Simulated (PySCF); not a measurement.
# Run report: BNH6, single-point calculation

System: BNH6, SMILES [BH3-][NH3+].
Method: HF/STO-3G, RHF (PySCF 2.14.0).

The geometry was optimised with PBE0-D4/def2-TZVP.

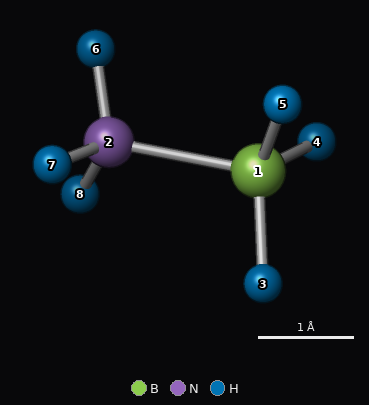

*The input geometry (ball-and-stick view, seen at a tilt; atoms are numbered from 1 in the order of the input).*

Bond lengths as drawn: B–H 1.21 Å, B–N 1.64 Å and H–N 1.01 Å.

## Input file (calc.py)
```python
from pyscf import gto

system = gto.M(
    atom='''
B     -0.213681     0.267658    -0.774837
N      0.215574    -0.241532     0.722419
H     -0.110627    -0.708442    -1.486312
H     -1.354701     0.661748    -0.663337
H      0.572882     1.147904    -1.050768
H      0.163638     0.519019     1.392236
H      1.165899    -0.597552     0.725777
H     -0.398277    -0.983489     1.042670
''',
    verbose=3,
    basis='sto-3g',
    max_memory=1860,
)

mf = system.RHF()
mf.conv_tol = 1e-10
mf.kernel()
if not mf.converged:
    mf = mf.newton().run(mf.mo_coeff, mf.mo_occ)

energy = mf.e_tot
print('E = %.10f Eh' % energy)
```

Run as:
```bash
OMP_NUM_THREADS=1 python calc.py
```

## Output
```
converged SCF energy = -81.5939223143702
E = -81.5939223144 Eh
```

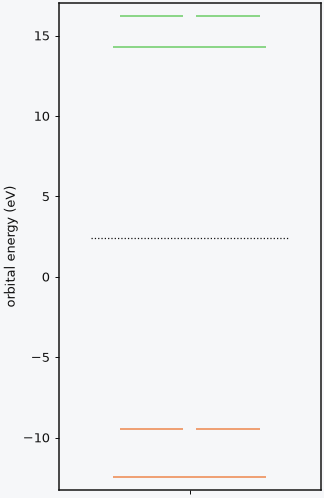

*Orbital energies near the frontier; the dotted line parts filled from empty levels, and levels within 0.02 eV of each other stand side by side.*

Highest filled −9.45 eV, lowest empty 14.26 eV, 23.71 eV apart.

## Summary

| quantity | value |
| --- | --- |
| outcome | converged |
| total energy | −81.593922 hartree |
| basis functions | 16 |
| HOMO | −9.45 eV |
| LUMO | 14.26 eV |
| dipole moment | 5.88 D |
| hardware | 1 thread of Arm Neoverse V1, 24 GiB of memory available, shared host |
| wall time | 0.76 s |
| peak memory | 0.12 GiB |
